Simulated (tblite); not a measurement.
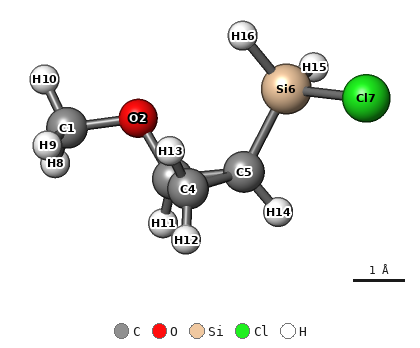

The starting structure (ball-and-stick view, seen at a tilt; atoms are numbered from 1 in the order of the input).

## Run report: C₄H₉ClOSi, geometry relaxation (part 1 of 4)

System: C₄H₉ClOSi.
Method: GFN2-xTB geometry optimisation, gas phase (tblite 0.8.0).

It belongs to a series of runs on one base structure; here: constitutional isomer.

### Input
```
{"job": {"kind": "relax", "xc": "GFN2-xTB", "basis": "xTB"}, "charge": 0, "multiplicity": 1}
C      2.392200     0.015200     0.553700
O      0.959800     0.084600     0.623200
C      0.324100    -0.794300    -0.308700
C     -0.083200    -0.149700    -1.626100
C     -1.136200    -0.535300    -0.602200
Si    -2.096200     0.805800     0.263900
Cl    -3.774300     1.211400    -0.839500
H      2.737700    -0.987400     0.794700
H      2.727400     0.306500    -0.442800
H      2.796900     0.713500     1.290600
H      0.625100    -1.833900    -0.333800
H     -0.005600    -0.763200    -2.514100
H      0.171500     0.886300    -1.762700
H     -1.741900    -1.401700    -0.832200
H     -2.560600     0.364900     1.604800
H     -1.344200     2.086500     0.377900
```

The first line tells a small driver script what to run in tblite; the rest is the geometry in Å.

Launch command:
```bash
OMP_NUM_THREADS=1 python <driver script> task.json out
```

### Output
```
step      E/eV     max force
  0    -639.71888    1.496
  1    -639.78612    0.605
  2    -639.81371    0.448
  3    -639.83013    0.303
  4    -639.83773    0.229
  5    -639.84430    0.145
  6    -639.84743    0.127
  7    -639.84958    0.119
  8    -639.85120    0.098
  9    -639.85246    0.082
 10    -639.85327    0.079
 11    -639.85397    0.063
 12    -639.85480    0.080
 13    -639.85585    0.095
 14    -639.85693    0.075
 15    -639.85786    0.069
 16    -639.85865    0.078
 17    -639.85943    0.063
 18    -639.86016    0.068
 19    -639.86082    0.062
 20    -639.86150    0.084
 21    -639.86239    0.101
 22    -639.86367    0.104
 23    -639.86521    0.125
 24    -639.86664    0.093
 25    -639.86782    0.121
 26    -639.86898    0.121
 27    -639.87036    0.099
 28    -639.87190    0.106
 29    -639.87356    0.115
 30    -639.87548    0.156
 31    -639.87790    0.169
 32    -639.88052    0.148
 33    -639.88227    0.088
 34    -639.88304    0.065
 35    -639.88354    0.060
 36    -639.88413    0.087
 37    -639.88495    0.101
 38    -639.88585    0.098
 39    -639.88655    0.084
 40    -639.88695    0.045
 41    -639.88717    0.039
 42    -639.88734    0.041
 43    -639.88753    0.046
 44    -639.88786    0.045
 45    -639.88814    0.057
 46    -639.88848    0.050
 47    -639.88872    0.039
 48    -639.88891    0.037
 49    -639.88911    0.039
 50    -639.88937    0.046
 51    -639.88963    0.046
 52    -639.88985    0.046
 53    -639.89007    0.041
 54    -639.89037    0.062
 55    -639.89077    0.069
 56    -639.89116    0.044
 57    -639.89144    0.032
 58    -639.89165    0.032
 59    -639.89188    0.052
 60    -639.89216    0.054
 61    -639.89239    0.032
 62    -639.89256    0.030
 63    -639.89274    0.028
 64    -639.89300    0.054
 65    -639.89334    0.061
 66    -639.89362    0.052
 67    -639.89382    0.025
 68    -639.89395    0.034
 69    -639.89413    0.042
 70    -639.89442    0.047
 71    -639.89476    0.042
 72    -639.89504    0.048
 73    -639.89526    0.049
 74    -639.89548    0.040
 75    -639.89570    0.034
 76    -639.89584    0.025
 77    -639.89593    0.019
 78    -639.89603    0.026
 79    -639.89619    0.040
 80    -639.89646    0.050
 81    -639.89677    0.045
 82    -639.89698    0.032
 83    -639.89711    0.028
 84    -639.89720    0.050
 85    -639.89731    0.034
 86    -639.89745    0.024
 87    -639.89760    0.026
 88    -639.89771    0.031
 89    -639.89788    0.034
 90    -639.89800    0.024
 91    -639.89807    0.016
 92    -639.89811    0.018
 93    -639.89816    0.018
 94    -639.89822    0.023
 95    -639.89827    0.023
 96    -639.89832    0.015
 97    -639.89834    0.011
 98    -639.89836    0.009
```

### Trajectory as extended XYZ (Å, eV, eV/Å), 50 of the 99 frames kept, from step=0 to step=98
```
16
Properties=species:S:1:pos:R:3:forces:R:3 step=0 energy=-639.71888
C     2.3922    0.0152    0.5537   -0.7740   0.2730   0.0410
O     0.9598    0.0846    0.6232    0.2220  -1.0720  -0.3360
C     0.3241   -0.7943   -0.3087   -0.4430   1.4070  -0.2520
C    -0.0832   -0.1497   -1.6261    0.0650  -0.9730   0.4280
C    -1.1362   -0.5353   -0.6022    0.5570   0.2480  -0.1490
Si   -2.0962    0.8058    0.2639   -0.2040   0.8760   0.6400
Cl   -3.7743    1.2114   -0.8395    0.3170  -0.1190   0.1630
H     2.7377   -0.9874    0.7947    0.0630  -0.1910  -0.0420
H     2.7274    0.3065   -0.4428    0.1090  -0.0480  -0.0760
H     2.7969    0.7135    1.2906   -0.2450  -0.0520  -0.0890
H     0.6251   -1.8339   -0.3338    0.3680   0.0760   0.2590
H    -0.0056   -0.7632   -2.5141   -0.0020   0.1320  -0.0470
H     0.1715    0.8863   -1.7627   -0.0860   0.0570   0.0420
H    -1.7419   -1.4017   -0.8322    0.1810  -0.2100  -0.1020
H    -2.5606    0.3649    1.6048    0.1240   0.0640  -0.3850
H    -1.3442    2.0865    0.3779   -0.2520  -0.4680  -0.0940
16
Properties=species:S:1:pos:R:3:forces:R:3 step=2 energy=-639.81371
C     2.3730    0.0182    0.5523    0.0380  -0.1880  -0.1070
O     0.9628    0.0563    0.6177   -0.1500  -0.1270   0.2450
C     0.3200   -0.7686   -0.3130    0.0100  -0.2220  -0.0960
C    -0.0778   -0.1666   -1.6225    0.0490   0.1130  -0.0730
C    -1.1324   -0.5259   -0.6029   -0.1270   0.2380   0.0540
Si   -2.1011    0.8289    0.2804   -0.0330   0.0640   0.0350
Cl   -3.7639    1.2075   -0.8341    0.1780  -0.0580   0.1000
H     2.7390   -0.9906    0.7924    0.0040   0.0530  -0.0990
H     2.7304    0.3048   -0.4442    0.0030  -0.0430   0.0140
H     2.7872    0.7124    1.2881   -0.3260  -0.0280  -0.0690
H     0.6350   -1.8233   -0.3250    0.1420   0.3850   0.1800
H    -0.0053   -0.7605   -2.5165    0.0270  -0.0500  -0.1450
H     0.1668    0.8819   -1.7609   -0.1230  -0.1770   0.0110
H    -1.7333   -1.4059   -0.8340    0.2670   0.0320   0.0400
H    -2.5570    0.3666    1.5937    0.0270  -0.0030  -0.0670
H    -1.3510    2.0738    0.3752    0.0120   0.0130  -0.0230
16
Properties=species:S:1:pos:R:3:forces:R:3 step=4 energy=-639.83773
C     2.3669    0.0109    0.5472    0.0020  -0.0560  -0.0040
O     0.9570    0.0397    0.6276   -0.0480   0.0720   0.1270
C     0.3178   -0.7667   -0.3171   -0.0950   0.0300   0.0720
C    -0.0749   -0.1691   -1.6261   -0.1020   0.0170  -0.0290
C    -1.1359   -0.5125   -0.6016    0.1060  -0.0190  -0.0730
Si   -2.1039    0.8390    0.2871    0.0890  -0.1310  -0.0950
Cl   -3.7518    1.2034   -0.8275   -0.0020  -0.0030  -0.0060
H     2.7403   -0.9906    0.7864    0.0470  -0.0660  -0.0640
H     2.7310    0.3019   -0.4445   -0.0800  -0.0280  -0.0290
H     2.7662    0.7104    1.2836   -0.2280  -0.0120  -0.0230
H     0.6467   -1.8033   -0.3128    0.1070  -0.0540   0.0680
H    -0.0040   -0.7615   -2.5239    0.0040  -0.0300  -0.0540
H     0.1595    0.8737   -1.7603   -0.0100   0.0850  -0.0570
H    -1.7162   -1.4048   -0.8322    0.1220   0.0530   0.0540
H    -2.5547    0.3666    1.5877   -0.0200  -0.0440   0.1040
H    -1.3516    2.0719    0.3733    0.1090   0.1830   0.0090
16
Properties=species:S:1:pos:R:3:forces:R:3 step=6 energy=-639.84743
C     2.3622    0.0044    0.5446   -0.0830   0.0110   0.0280
O     0.9518    0.0351    0.6382    0.0120   0.0390  -0.0580
C     0.3135   -0.7641   -0.3139    0.0390   0.0460   0.0330
C    -0.0777   -0.1688   -1.6307    0.0430   0.0110   0.0280
C    -1.1329   -0.5075   -0.6048    0.0640  -0.0630  -0.0240
Si   -2.0991    0.8381    0.2863    0.1070   0.0360   0.0390
Cl   -3.7463    1.2012   -0.8249   -0.0370   0.0080  -0.0310
H     2.7438   -0.9949    0.7796    0.0140  -0.0580  -0.0360
H     2.7258    0.2987   -0.4466   -0.1230  -0.0190  -0.0240
H     2.7429    0.7091    1.2807   -0.0690   0.0200   0.0430
H     0.6584   -1.7962   -0.3029    0.0170  -0.0670   0.0080
H    -0.0033   -0.7632   -2.5298   -0.0020   0.0100   0.0320
H     0.1552    0.8746   -1.7637    0.0060   0.0800  -0.0750
H    -1.7014   -1.4022   -0.8284   -0.0370  -0.0740   0.0090
H    -2.5543    0.3641    1.5902    0.0220  -0.0140   0.0230
H    -1.3462    2.0806    0.3727    0.0270   0.0360   0.0040
16
Properties=species:S:1:pos:R:3:forces:R:3 step=8 energy=-639.85120
C     2.3570    0.0019    0.5452   -0.0100   0.0130   0.0140
O     0.9495    0.0369    0.6398   -0.0290  -0.0070  -0.0360
C     0.3147   -0.7627   -0.3114    0.0550  -0.0370  -0.0640
C    -0.0757   -0.1668   -1.6314    0.0840   0.0180   0.0220
C    -1.1289   -0.5095   -0.6069   -0.0320  -0.0230   0.0380
Si   -2.0907    0.8388    0.2876    0.0120   0.0490   0.0380
Cl   -3.7459    1.2008   -0.8255    0.0460  -0.0070   0.0220
H     2.7454   -0.9994    0.7745   -0.0460   0.0270  -0.0200
H     2.7154    0.2962   -0.4486   -0.0980  -0.0040   0.0030
H     2.7292    0.7097    1.2822    0.0040   0.0010   0.0350
H     0.6637   -1.7969   -0.2986   -0.0140   0.0240  -0.0110
H    -0.0029   -0.7632   -2.5299    0.0150   0.0190   0.0440
H     0.1538    0.8794   -1.7699   -0.0080  -0.0160  -0.0410
H    -1.6977   -1.4055   -0.8261   -0.0330  -0.0530  -0.0050
H    -2.5525    0.3623    1.5927    0.0540   0.0140  -0.0400
H    -1.3419    2.0870    0.3729    0.0020  -0.0180   0.0010
16
Properties=species:S:1:pos:R:3:forces:R:3 step=10 energy=-639.85327
C     2.3529    0.0017    0.5466   -0.0050   0.0220   0.0010
O     0.9464    0.0376    0.6387   -0.0380  -0.0220   0.0300
C     0.3178   -0.7632   -0.3133   -0.0100  -0.0270  -0.0220
C    -0.0707   -0.1653   -1.6302   -0.0230  -0.0030  -0.0060
C    -1.1274   -0.5123   -0.6063   -0.0160   0.0030   0.0120
Si   -2.0848    0.8415    0.2900   -0.0060  -0.0190  -0.0260
Cl   -3.7429    1.2002   -0.8244    0.0690  -0.0070   0.0380
H     2.7435   -1.0005    0.7704   -0.0590   0.0430   0.0030
H     2.7031    0.2948   -0.4498   -0.0430   0.0250   0.0020
H     2.7215    0.7100    1.2853    0.0300  -0.0140   0.0100
H     0.6663   -1.7969   -0.2971    0.0020   0.0120  -0.0280
H    -0.0016   -0.7622   -2.5274    0.0280  -0.0040   0.0050
H     0.1527    0.8818   -1.7761   -0.0020  -0.0360   0.0000
H    -1.6975   -1.4103   -0.8251    0.0080   0.0190  -0.0040
H    -2.5481    0.3620    1.5922    0.0500   0.0150  -0.0160
H    -1.3389    2.0901    0.3732    0.0150  -0.0060   0.0020
16
Properties=species:S:1:pos:R:3:forces:R:3 step=12 energy=-639.85480
C     2.3484    0.0037    0.5477   -0.0460   0.0250  -0.0010
O     0.9416    0.0359    0.6400   -0.0200  -0.0090   0.0530
C     0.3191   -0.7646   -0.3160   -0.0480   0.0210   0.0560
C    -0.0690   -0.1649   -1.6296   -0.0730  -0.0260  -0.0190
C    -1.1272   -0.5142   -0.6054    0.0260  -0.0020  -0.0390
Si   -2.0805    0.8426    0.2902    0.0460  -0.0340  -0.0270
Cl   -3.7355    1.1993   -0.8209    0.0120   0.0070   0.0000
H     2.7375   -0.9983    0.7678   -0.0280   0.0030   0.0150
H     2.6910    0.2960   -0.4506   -0.0020   0.0490  -0.0040
H     2.7187    0.7092    1.2883    0.0230  -0.0060  -0.0090
H     0.6684   -1.7964   -0.2985    0.0170  -0.0320  -0.0380
H     0.0015   -0.7620   -2.5253    0.0210  -0.0330  -0.0330
H     0.1518    0.8809   -1.7804    0.0060  -0.0010   0.0220
H    -1.6970   -1.4125   -0.8248    0.0070   0.0350  -0.0060
H    -2.5408    0.3630    1.5906    0.0340   0.0020   0.0300
H    -1.3357    2.0914    0.3735    0.0240  -0.0010   0.0010
16
Properties=species:S:1:pos:R:3:forces:R:3 step=14 energy=-639.85693
C     2.3385    0.0083    0.5493   -0.0460   0.0030   0.0030
O     0.9321    0.0327    0.6464   -0.0080   0.0050   0.0300
C     0.3180   -0.7665   -0.3161   -0.0340   0.0290   0.0580
C    -0.0707   -0.1659   -1.6306    0.0020  -0.0340  -0.0160
C    -1.1260   -0.5172   -0.6066    0.0120  -0.0110  -0.0570
Si   -2.0702    0.8419    0.2890    0.0590   0.0040   0.0310
Cl   -3.7232    1.1985   -0.8156   -0.0560   0.0230  -0.0440
H     2.7258   -0.9943    0.7648    0.0130  -0.0270   0.0070
H     2.6719    0.3020   -0.4518    0.0220   0.0600   0.0150
H     2.7160    0.7077    1.2921   -0.0050   0.0150  -0.0260
H     0.6726   -1.7971   -0.3036    0.0080  -0.0170  -0.0260
H     0.0080   -0.7644   -2.5245    0.0030  -0.0440  -0.0370
H     0.1506    0.8789   -1.7853    0.0000   0.0160   0.0360
H    -1.6960   -1.4136   -0.8250   -0.0300  -0.0050  -0.0210
H    -2.5264    0.3647    1.5903    0.0280  -0.0080   0.0550
H    -1.3288    2.0930    0.3739    0.0330  -0.0100  -0.0060
16
Properties=species:S:1:pos:R:3:forces:R:3 step=16 energy=-639.85865
C     2.3287    0.0120    0.5507    0.0080  -0.0170   0.0070
O     0.9233    0.0307    0.6536   -0.0090  -0.0030  -0.0180
C     0.3152   -0.7677   -0.3135    0.0050  -0.0170  -0.0240
C    -0.0713   -0.1684   -1.6327    0.0770  -0.0130   0.0010
C    -1.1253   -0.5203   -0.6108   -0.0380  -0.0070  -0.0200
Si   -2.0591    0.8412    0.2896   -0.0220   0.0230   0.0350
Cl   -3.7163    1.1994   -0.8138   -0.0270   0.0190  -0.0180
H     2.7169   -0.9920    0.7627    0.0220  -0.0040  -0.0170
H     2.6579    0.3110   -0.4512    0.0110   0.0390   0.0400
H     2.7137    0.7074    1.2934   -0.0320   0.0250  -0.0180
H     0.6762   -1.7979   -0.3095   -0.0130   0.0310   0.0080
H     0.0136   -0.7691   -2.5260    0.0000  -0.0170   0.0030
H     0.1495    0.8776   -1.7867   -0.0090  -0.0140   0.0270
H    -1.6973   -1.4146   -0.8267   -0.0480  -0.0310  -0.0330
H    -2.5125    0.3658    1.5937    0.0340  -0.0040   0.0360
H    -1.3207    2.0938    0.3738    0.0420  -0.0100  -0.0110
16
Properties=species:S:1:pos:R:3:forces:R:3 step=18 energy=-639.86016
C     2.3209    0.0140    0.5524    0.0320  -0.0040   0.0040
O     0.9158    0.0287    0.6583    0.0000  -0.0120  -0.0430
C     0.3124   -0.7691   -0.3125    0.0070  -0.0350  -0.0510
C    -0.0673   -0.1720   -1.6343    0.0130   0.0070   0.0110
C    -1.1271   -0.5232   -0.6165   -0.0360   0.0000   0.0130
Si   -2.0516    0.8419    0.2922   -0.0650  -0.0020  -0.0200
Cl   -3.7130    1.2019   -0.8137    0.0260   0.0110   0.0310
H     2.7115   -0.9907    0.7599    0.0210   0.0220  -0.0280
H     2.6479    0.3217   -0.4477    0.0010   0.0080   0.0270
H     2.7094    0.7091    1.2931   -0.0470   0.0190   0.0190
H     0.6782   -1.7972   -0.3138   -0.0160   0.0100   0.0370
H     0.0183   -0.7746   -2.5274    0.0130   0.0120   0.0320
H     0.1482    0.8757   -1.7854    0.0020  -0.0270   0.0030
H    -1.7020   -1.4172   -0.8308   -0.0220   0.0000  -0.0320
H    -2.4986    0.3663    1.5998    0.0340   0.0060   0.0100
H    -1.3107    2.0936    0.3729    0.0350  -0.0160  -0.0120
16
Properties=species:S:1:pos:R:3:forces:R:3 step=20 energy=-639.86150
C     2.3149    0.0160    0.5542    0.0000   0.0240  -0.0040
O     0.9091    0.0257    0.6594    0.0110  -0.0070  -0.0230
C     0.3100   -0.7719   -0.3143   -0.0160  -0.0110   0.0070
C    -0.0635   -0.1752   -1.6348   -0.0840   0.0080   0.0020
C    -1.1303   -0.5261   -0.6210    0.0100  -0.0010   0.0130
Si   -2.0482    0.8428    0.2936   -0.0020  -0.0240  -0.0350
Cl   -3.7083    1.2050   -0.8115    0.0120   0.0170   0.0370
H     2.7084   -0.9883    0.7552    0.0300   0.0210  -0.0170
H     2.6386    0.3321   -0.4431    0.0170  -0.0010  -0.0150
H     2.7015    0.7121    1.2946   -0.0480   0.0050   0.0480
H     0.6793   -1.7966   -0.3149   -0.0120  -0.0530   0.0360
H     0.0236   -0.7787   -2.5265    0.0170   0.0130   0.0130
H     0.1473    0.8726   -1.7843    0.0220   0.0010  -0.0120
H    -1.7077   -1.4196   -0.8369    0.0080   0.0360  -0.0250
H    -2.4832    0.3673    1.6059    0.0240   0.0140  -0.0090
H    -1.2991    2.0919    0.3711    0.0100  -0.0400  -0.0150
16
Properties=species:S:1:pos:R:3:forces:R:3 step=22 energy=-639.86367
C     2.3048    0.0216    0.5569   -0.0410   0.0410  -0.0190
O     0.8984    0.0201    0.6594    0.0080   0.0020   0.0250
C     0.3051   -0.7784   -0.3172   -0.0240   0.0130   0.0690
C    -0.0641   -0.1793   -1.6356   -0.0780  -0.0060  -0.0090
C    -1.1352   -0.5311   -0.6268    0.0470  -0.0090   0.0010
Si   -2.0421    0.8421    0.2931    0.1000  -0.0240   0.0120
Cl   -3.6992    1.2119   -0.8041   -0.0490   0.0290   0.0160
H     2.7056   -0.9818    0.7456    0.0360   0.0230   0.0090
H     2.6238    0.3493   -0.4370    0.0420   0.0110  -0.0510
H     2.6833    0.7172    1.3020   -0.0410  -0.0220   0.0520
H     0.6797   -1.8004   -0.3134   -0.0250  -0.0840   0.0110
H     0.0341   -0.7843   -2.5237   -0.0110   0.0000  -0.0370
H     0.1477    0.8673   -1.7842    0.0310   0.0320  -0.0160
H    -1.7164   -1.4206   -0.8494    0.0200   0.0340  -0.0100
H    -2.4546    0.3704    1.6148    0.0040   0.0190  -0.0310
H    -1.2787    2.0850    0.3665   -0.0170  -0.0600  -0.0220
16
Properties=species:S:1:pos:R:3:forces:R:3 step=24 energy=-639.86664
C     2.2890    0.0323    0.5592   -0.0280   0.0260  -0.0240
O     0.8831    0.0122    0.6609   -0.0090  -0.0140   0.0430
C     0.2968   -0.7891   -0.3179    0.0070  -0.0020   0.0380
C    -0.0688   -0.1854   -1.6376    0.0710  -0.0190  -0.0050
C    -1.1406   -0.5391   -0.6347    0.0300  -0.0120  -0.0100
Si   -2.0278    0.8387    0.2926    0.0850  -0.0060   0.0380
Cl   -3.6892    1.2244   -0.7913   -0.0550   0.0260   0.0310
H     2.7043   -0.9691    0.7320    0.0150   0.0520   0.0270
H     2.6059    0.3757   -0.4308    0.0310   0.0260  -0.0270
H     2.6537    0.7232    1.3166   -0.0220  -0.0430   0.0210
H     0.6772   -1.8109   -0.3102   -0.0570  -0.0270  -0.0140
H     0.0483   -0.7922   -2.5220   -0.0610   0.0040  -0.0560
H     0.1506    0.8608   -1.7848    0.0160   0.0080  -0.0070
H    -1.7283   -1.4196   -0.8689    0.0110  -0.0130   0.0120
H    -2.4123    0.3765    1.6257   -0.0260   0.0100  -0.0370
H    -1.2493    2.0706    0.3579   -0.0090  -0.0180  -0.0300
16
Properties=species:S:1:pos:R:3:forces:R:3 step=26 energy=-639.86898
C     2.2775    0.0416    0.5591    0.0170  -0.0010   0.0020
O     0.8726    0.0058    0.6642   -0.0090  -0.0350   0.0030
C     0.2915   -0.7971   -0.3162    0.0310  -0.0300  -0.0410
C    -0.0679   -0.1907   -1.6391    0.1200  -0.0180   0.0050
C    -1.1424   -0.5451   -0.6407   -0.0020   0.0050  -0.0220
Si   -2.0139    0.8352    0.2935   -0.0340   0.0070  -0.0190
Cl   -3.6862    1.2349   -0.7793    0.0110   0.0050   0.0770
H     2.7053   -0.9563    0.7249   -0.0030   0.0450   0.0150
H     2.5972    0.3955   -0.4282   -0.0180   0.0310   0.0300
H     2.6320    0.7243    1.3284    0.0000  -0.0130  -0.0050
H     0.6705   -1.8206   -0.3084   -0.0530   0.0160  -0.0100
H     0.0533   -0.7969   -2.5245   -0.0670   0.0160  -0.0260
H     0.1543    0.8564   -1.7852    0.0090  -0.0360   0.0040
H    -1.7356   -1.4191   -0.8817    0.0130  -0.0370   0.0220
H    -2.3861    0.3815    1.6306   -0.0440  -0.0100  -0.0050
H    -1.2298    2.0593    0.3496    0.0290   0.0530  -0.0300
16
Properties=species:S:1:pos:R:3:forces:R:3 step=28 energy=-639.87190
C     2.2629    0.0535    0.5593    0.0330  -0.0170   0.0460
O     0.8590   -0.0056    0.6688    0.0160  -0.0390  -0.0440
C     0.2871   -0.8081   -0.3164    0.0140  -0.0310  -0.0670
C    -0.0582   -0.1993   -1.6408   -0.0070  -0.0120  -0.0150
C    -1.1433   -0.5520   -0.6505   -0.0110   0.0290  -0.0250
Si   -1.9972    0.8322    0.2937   -0.0740   0.0240  -0.0530
Cl   -3.6819    1.2485   -0.7579    0.0380  -0.0070   0.0900
H     2.7064   -0.9374    0.7172    0.0030  -0.0140  -0.0070
H     2.5838    0.4228   -0.4232   -0.0690   0.0350   0.0730
H     2.6047    0.7248    1.3430    0.0250   0.0510  -0.0140
H     0.6586   -1.8327   -0.3071   -0.0040  -0.0190  -0.0010
H     0.0538   -0.8014   -2.5305   -0.0250   0.0080   0.0000
H     0.1600    0.8488   -1.7861    0.0340  -0.0440   0.0140
H    -1.7427   -1.4216   -0.8952    0.0400  -0.0150   0.0220
H    -2.3573    0.3867    1.6357   -0.0460  -0.0200   0.0080
H    -1.2035    2.0498    0.3365    0.0340   0.0710  -0.0280
```

The GFN2-xTB geometry optimisation behind this (16 atoms in its input) took 0.55 s of wall time on one thread of Arm Neoverse V2, with a peak memory of 0.18 GiB. The host was shared with other jobs, which can slow a run.
